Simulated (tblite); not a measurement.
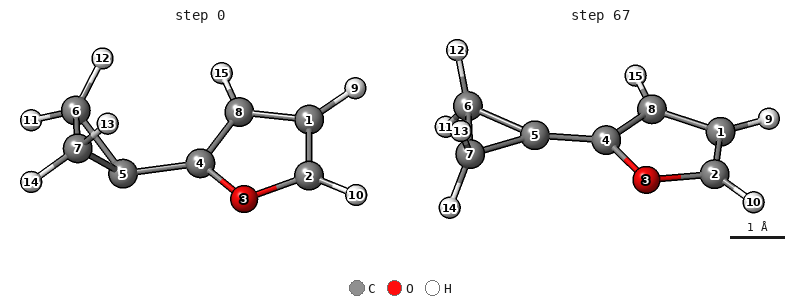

The structure of C$_{7}$H$_{7}$O (multiplicity 2) before (left) and after (right) a relaxation, at one scale.

The picture is a ball-and-stick view, seen from a free direction.

Computed with tblite, GFN2-xTB geometry optimisation, gas phase. 

### Describe what moved and what it gained.

The atom that moves furthest after the best rigid fit is H12 (0.94 Å). Largest moves by element: H 0.94 Å, C 0.87 Å, O 0.43 Å. Some distances before and after: C4–C5 1.472 → 1.352 Å, O3–C4 1.325 → 1.375 Å, C5–C7 1.507 → 1.460 Å, C2–O3 1.304 → 1.347 Å. Bond angles that change, for instance: C4–C5–C7 116.9° → 149.5°, C4–C5–C6 119.5° → 147.9°, O3–C2–H10 126.4° → 117.0°. The energy falls by 89.6 kJ/mol in 67 geometry steps. The run took 0.37 s on 1 thread of Arm Neoverse V1 (shared host).
